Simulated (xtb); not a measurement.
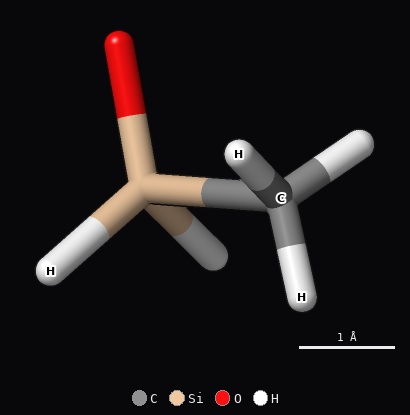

Figure 1. The input geometry (stick view, seen at an oblique angle).

## CH5OSi: energy and gradient calculation

CH5OSi, multiplicity 2, SMILES C[SiH2][O], computed with GFN0-xTB (xtb 6.7.1).

The geometry was optimised with GFN2-xTB.

Input file (start.xyz):
```
8
CH5OSi
C     -0.53390200     0.71894900    -0.42338900
Si     0.59473200    -0.74699200     0.40719200
O      1.96110600    -0.56361100    -0.24772300
H     -0.50807000     0.52612100    -1.48162800
H     -1.51983000     0.63352700     0.00003700
H     -0.03755500     1.63725100    -0.16213200
H      0.39366000    -0.37627600     1.81620600
H     -0.25794100    -1.88607000     0.03553700
```

File .CHRG:
```
0
```

File .UHF:
```
1
```

Hardware: 1 thread of Intel Xeon @ 2.90GHz (Ice Lake), 16 GiB of memory available, shared host.

Command:
```bash
xtb start.xyz --gfn 0 --grad -P 1 > out.txt
```

Output:
```
* xtb version 6.7.1
   ID    Z sym.   atoms
    1    6 C      1
    2   14 Si     2
    3    8 O      3
    4    1 H      4-8

           -------------------------------------------------
          |                Calculation Setup                |
           -------------------------------------------------

          program call               : xtb start.xyz --gfn 0 --grad -P 1
          coordinate file            : start.xyz
          omp threads                :                     1

           -------------------------------------------------
          |                 G F N 0 - x T B                 |
           -------------------------------------------------

      * Hamiltonian:
        H0-scaling (s, p, d)           2.000000    2.486800    2.270000
        zeta-weighting                 1.000000
      * Dispersion:
        s8                             2.850000
        a1                             0.800000
        a2                             4.600000
        s9                             0.000000
      * Repulsion:
        kExp                           1.500000
        rExp                           1.000000
      * Coulomb:
        alpha                          0.000000
        third order                    atomic
        anisotropic                    false
      * Polar bond correction:
        rad-shift                      0.053700
        strength                      -0.012900
        en-exp                         3.484700
        en-scale                       0.509700

          ...................................................
          :                      SETUP                      :
          :.................................................:
          :  # basis functions                  28          :
          :  # atomic orbitals                  27          :
          :  # shells                           17          :
          :  # electrons                        19          :
          :  electronic temp.          300.0000000     K    :
          :  accuracy                    1.0000000          :
          :  -> integral cutoff          0.2500000E+02      :
          :  -> integral neglect         0.1000000E-07      :
          ...................................................
  Checking positiv definite overlap ...  done.

         #    Occupation            Energy/Eh            Energy/eV
      -------------------------------------------------------------
         1        2.0000           -0.6771416             -18.4260
       ...           ...                  ...                  ...
         4        2.0000           -0.5324947             -14.4899
         5        2.0000           -0.5320310             -14.4773
         6        2.0000           -0.4773963             -12.9906
         7        2.0000           -0.4624280             -12.5833
         8        2.0000           -0.4508333             -12.2678
         9        2.0000           -0.4430026             -12.0547
        10        1.0000           -0.4169432             -11.3456 (HOMO)
        11                         -0.2302041              -6.2642 (LUMO)
        12                         -0.1839993              -5.0069
        13                         -0.1630629              -4.4372
        14                         -0.1476613              -4.0181
        15                         -0.1159806              -3.1560
       ...                                ...                  ...
        27                          0.8217940              22.3622
      -------------------------------------------------------------
                  HL-Gap            0.1867391 Eh            5.0814 eV
             Fermi-level            0.0000000 Eh            0.0000 eV

 EHT (total)                   0 d,  0 h,  0 min,  0.002 sec
 EHT setup                      ...        0 min,  0.000 sec (  2.582%)
 Coordination number            ...        0 min,  0.000 sec (  1.224%)
 EEQ model density              ...        0 min,  0.000 sec (  1.525%)
 D4 Dispersion                  ...        0 min,  0.000 sec (  4.746%)
 Integral evaluation            ...        0 min,  0.000 sec ( 27.850%)
 Cholesky factorization         ...        0 min,  0.000 sec (  1.208%)
 Zeroth order Hamiltonian       ...        0 min,  0.000 sec ( 14.294%)
 Gradient calculation           ...        0 min,  0.001 sec ( 40.652%)

         :::::::::::::::::::::::::::::::::::::::::::::::::::::
         ::                     SUMMARY                     ::
         :::::::::::::::::::::::::::::::::::::::::::::::::::::
         :: total energy              -9.936125242850 Eh    ::
         :: gradient norm              0.024265146808 Eh/a0 ::
         :: HOMO-LUMO gap              5.081429620924 eV    ::
         ::.................................................::
         :: H0 energy                 -9.944714485433 Eh    ::
         :: repulsion energy           0.118840277401 Eh    ::
         :: electrostat energy        -0.108862888307 Eh    ::
         :: -> Gsolv                   0.000000000000 Eh    ::
         ::    -> Gsasa                0.000000000000 Eh    ::
         ::    -> Gshift               0.000000000000 Eh    ::
         :: dispersion energy         -0.001388146512 Eh    ::
         :: short-range corr.         -0.000000000000 Eh    ::
         :: add. restraining           0.000000000000 Eh    ::
         :: total charge               0.000000000000 e     ::
         :::::::::::::::::::::::::::::::::::::::::::::::::::::

           -------------------------------------------------
          |                Property Printout                |
           -------------------------------------------------

    * Orbital Energies and Occupations

         #    Occupation            Energy/Eh            Energy/eV
      -------------------------------------------------------------
         1        2.0000           -0.6771416             -18.4260
         2        2.0000           -0.6216731             -16.9166
         3        2.0000           -0.5668851             -15.4257
         4        2.0000           -0.5324947             -14.4899
         5        2.0000           -0.5320310             -14.4773
         6        2.0000           -0.4773963             -12.9906
         7        2.0000           -0.4624280             -12.5833
         8        2.0000           -0.4508333             -12.2678
         9        2.0000           -0.4430026             -12.0547
        10        1.0000           -0.4169432             -11.3456 (HOMO)
        11                         -0.2302041              -6.2642 (LUMO)
        12                         -0.1839993              -5.0069
        13                         -0.1630629              -4.4372
        14                         -0.1476613              -4.0181
        15                         -0.1159806              -3.1560
        16                         -0.0979957              -2.6666
        17                         -0.0887211              -2.4142
        18                         -0.0884629              -2.4072
        19                          0.0111808               0.3042
        20                          0.0538603               1.4656
        21                          0.1739671               4.7339
       ...                                ...                  ...
        27                          0.8217940              22.3622
      -------------------------------------------------------------
                  HL-Gap            0.1867391 Eh            5.0814 eV
             Fermi-level            0.0000000 Eh            0.0000 eV

     #   Z          covCN         q      C6AA      α(0)
     1   6 C        3.617    -0.651    42.018     9.448
     2  14 Si       3.443     0.715   135.224    21.897
     3   8 O        0.771    -0.592    25.883     6.825
     4   1 H        0.926     0.232     0.951     1.525
     5   1 H        0.926     0.197     1.112     1.649
     6   1 H        0.926     0.231     0.953     1.526
     7   1 H        0.916    -0.066     4.516     3.324
     8   1 H        0.916    -0.066     4.518     3.325

 Mol. C6AA /au·bohr⁶  :        911.095017
 Mol. C8AA /au·bohr⁸  :      32271.260838
 Mol. α(0) /au        :         49.518815

Wiberg/Mayer (AO) data.
largest (>0.10) Wiberg bond orders for each atom

 ---------------------------------------------------------------------------
     #   Z sym  total        # sym  WBO       # sym  WBO       # sym  WBO
 ---------------------------------------------------------------------------
     1   6 C    3.655 --     5 H    0.970     4 H    0.965     6 H    0.965
                             2 Si   0.558     3 O    0.169
     2  14 Si   4.128 --     3 O    1.729     8 H    0.886     7 H    0.886
                             1 C    0.558
     3   8 O    1.948 --     2 Si   1.729     1 C    0.169
     4   1 H    0.985 --     1 C    0.965
     5   1 H    0.981 --     1 C    0.970
     6   1 H    0.985 --     1 C    0.965
     7   1 H    0.929 --     2 Si   0.886
     8   1 H    0.929 --     2 Si   0.886
 ---------------------------------------------------------------------------

Topologies differ in total number of bonds
Writing topology from bond orders to xtbtopo.mol

 dipole moment from electron density (au)
     X       Y       Z
  -2.1166   0.7371   0.1477  total (Debye):    5.709

           -------------------------------------------------
          | TOTAL ENERGY               -9.936125242850 Eh   |
          | GRADIENT NORM               0.024265146808 Eh/α |
          | HOMO-LUMO GAP               5.081429620924 eV   |
           -------------------------------------------------

------------------------------------------------------------------------
------------------------------------------------------------------------
 total:
 *  cpu-time:     0 d,  0 h,  0 min,  0.009 sec
 * ratio c/w:     1.000 speedup
 SCF:
 *  cpu-time:     0 d,  0 h,  0 min,  0.002 sec
 * ratio c/w:     0.999 speedup
```

Standard error:
```
normal termination of xtb
```

Key numbers:

- outcome: converged
- electrons treated: 19
- total energy: −9.936125 hartree
- dispersion energy: −0.001388 hartree
- basis functions: 28
- largest force: 0.971 eV/Å
- dipole moment: 5.71 D
- peak memory: 0.07 GiB
